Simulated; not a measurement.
```yaml
crystal:
  lattice:
    - [7.01924, 0.00000, 0.00000]
    - [-3.50962, 6.07884, 0.00000]
    - [0.00000, 0.00000, 8.44478]
  atoms:
    - { symbol: Ca, position: [0.66667, 0.33333, 0.15318] }
    - { symbol: Ca, position: [0.33333, 0.66667, 0.48652] }
    - { symbol: Ca, position: [0.00000, 0.00000, 0.81985] }
    - { symbol: Ca, position: [0.00000, 0.00000, 0.18015] }
    - { symbol: Ca, position: [0.66667, 0.33333, 0.51348] }
    - { symbol: Ca, position: [0.33333, 0.66667, 0.84682] }
    - { symbol: Si, position: [0.14007, 0.47341, 0.16667] }
    - { symbol: Si, position: [0.80674, 0.80674, 0.50000] }
    - { symbol: Si, position: [0.47341, 0.14007, 0.83333] }
    - { symbol: Si, position: [0.52659, 0.66667, 0.16667] }
    - { symbol: Si, position: [0.19326, 0.00000, 0.50000] }
    - { symbol: Si, position: [0.85993, 0.33333, 0.83333] }
    - { symbol: Si, position: [0.33333, 0.85993, 0.16667] }
    - { symbol: Si, position: [0.00000, 0.19326, 0.50000] }
    - { symbol: Si, position: [0.66667, 0.52659, 0.83333] }
    - { symbol: N, position: [0.69260, 0.69260, 0.00000] }
    - { symbol: N, position: [0.35927, 0.02593, 0.33333] }
    - { symbol: N, position: [0.02593, 0.35927, 0.66667] }
    - { symbol: N, position: [0.30740, 0.00000, 0.00000] }
    - { symbol: N, position: [0.97407, 0.33333, 0.33333] }
    - { symbol: N, position: [0.64073, 0.66667, 0.66667] }
    - { symbol: N, position: [0.00000, 0.30740, 0.00000] }
    - { symbol: N, position: [0.66667, 0.64073, 0.33333] }
    - { symbol: N, position: [0.33333, 0.97407, 0.66667] }
```

Space group R32; a generated structure, not necessarily the stable one; computed pressure about −3 GPa in this cell; computed without spin polarisation.

Level of theory: DFT r2SCAN, scalar-relativistic, plane waves, PAW.

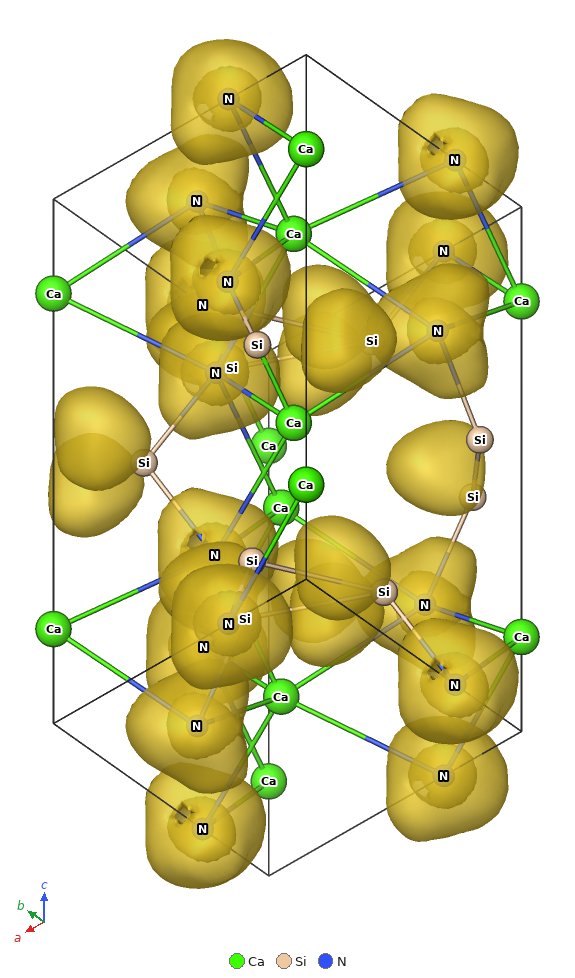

Ca2Si3N3. Isosurface of the ELF at 0.75 (yellow), seen at an oblique angle. Core shells and regions of very low density are left out. Sticks mark near contacts.

Core electrons are frozen (PAW), and the valence fields are smoothed inside the atomic spheres.

**What do the ELF domains correspond to?**

The surface consists of nine regions between bonded Si–Si atoms and nine regions on N in which the atom's valence shell and bonds are merged, counted in one cell of 24 atoms. Any copies at cell faces, edges or corners count once.

Values along some short contacts:
Si–N (1.78 Å): the ELF peaks at about 0.85 between the atoms. Si–Si (2.35 Å): the ELF peaks at about 0.85 between the atoms.

Run time: a run of the r2SCAN single point behind this (8 atoms in its input) took 4.4 min on one thread of Arm Neoverse V1, with a peak memory of 0.66 GiB. Command: `dft run input.yaml --threads 1 --pin off --max-ram 2560MiB --backend cpu --events-out ev --progress --plain --runs-dir out`. The host was shared, so the time is rough. The program was a development build.
